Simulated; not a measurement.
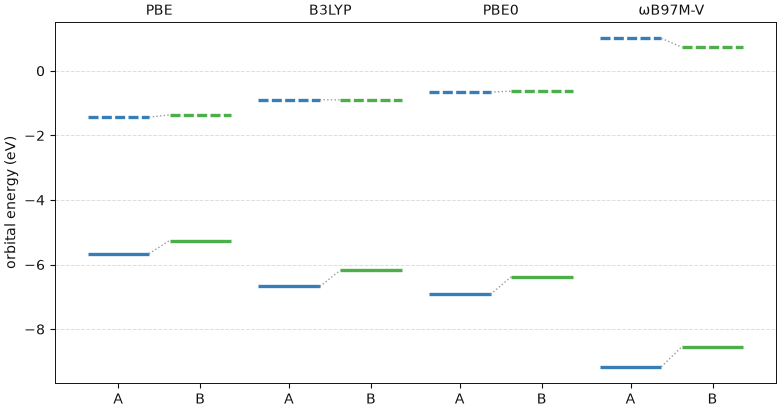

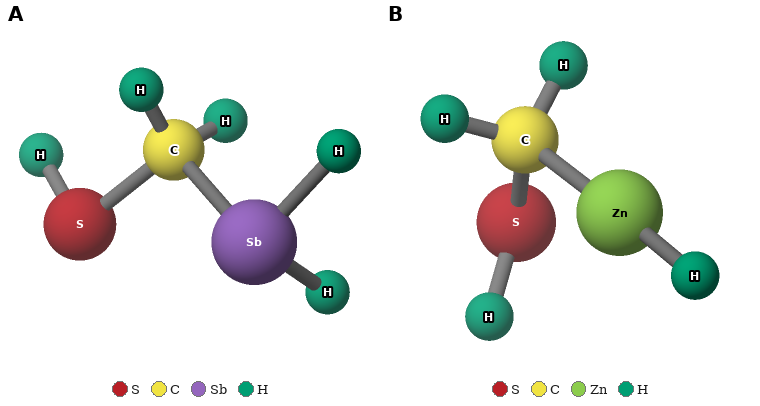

One change: A, CH₅SSb (SMILES S[CH2][SbH2]), becomes B, CH₄SZn (SMILES S[CH2][ZnH]). SbH₂ on C is replaced by ZnH. HOMO (solid) and LUMO (dashed) computed in def2-TZVPP at PBE0-D4/def2-TZVP geometries, both minima by their frequencies, gas phase. Empty levels above zero depend strongly on the basis.

What does the change do to HOMO and LUMO?

PBE: the HOMO rises by 0.41 eV, the LUMO rises by 0.07 eV, and the separation goes from 4.23 to 3.89 eV. B3LYP: the HOMO rises by 0.50 eV, the LUMO hardly moves, and the separation goes from 5.79 to 5.28 eV. PBE0: the HOMO rises by 0.54 eV, the LUMO rises by 0.03 eV, and the separation goes from 6.27 to 5.75 eV. ωB97M-V: the HOMO rises by 0.62 eV, the LUMO falls by 0.28 eV, and the separation goes from 10.17 to 9.28 eV.

Do the functionals agree on the effect?

Not on every direction; the HOMO shift lies between 0.41 and 0.62 eV and the LUMO shift between −0.28 and 0.07 eV, while the separations themselves differ by up to 5.9 eV between functionals.

Caveats: core potentials past krypton; spin-orbit coupling is left out, and with Sb it can shift these values.
